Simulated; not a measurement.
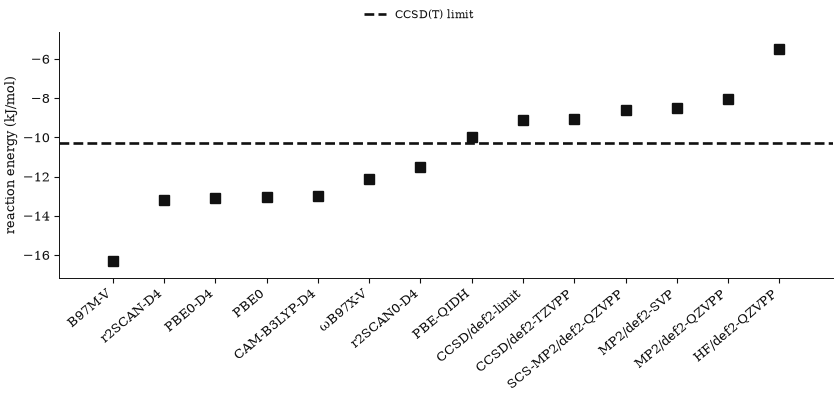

Electronic reaction energy of SiH₄Se ([SiH3][SeH]) + SiH₃ ([SiH3]) [doublet] → SiH₃Se ([SiH2][SeH]) [doublet] + SiH₄ ([SiH4]) (SMILES in brackets) at several levels (functionals in def2-TZVPP unless a basis is named), isolated molecules at PBE0-D4 triple-zeta geometries, minima by their frequencies, no zero-point or thermal terms. The line is frozen-core CCSD(T) at the basis limit (MP2 extrapolated from triple and quadruple zeta, plus CCSD(T) less MP2 in a smaller set). PBE-QIDH holds a correlation term that converges slowly with the basis, so part of the distance to the limit is basis error. No dispersion term is added to PBE0 and PBE-QIDH. The distance of CCSD/def2-TZVPP, SCS-MP2/def2-QZVPP, MP2/def2-SVP and MP2/def2-QZVPP to the limit includes basis error.

Question: Which level comes closest to the line (CCSD(T) limit), and which misses most?

Answer: Closest PBE-QIDH (−10.0 kJ/mol), against −10.3 kJ/mol; farthest B97M-V (−16.3 kJ/mol).

Question: What do zero-point energy and temperature add?

Answer: Zero-point change 1.4 kJ/mol; at 298.15 K and 1 bar the CCSD(T) limit plus thermal terms gives an enthalpy of reaction of −9.3 and a free energy of −5.7 kJ/mol (harmonic PBE0-D4 modes, ideal gas).

Known limits of this run: no scalar relativity up to krypton; outer-core shells are correlated without core-valence functions, which makes the correlated values less sure.
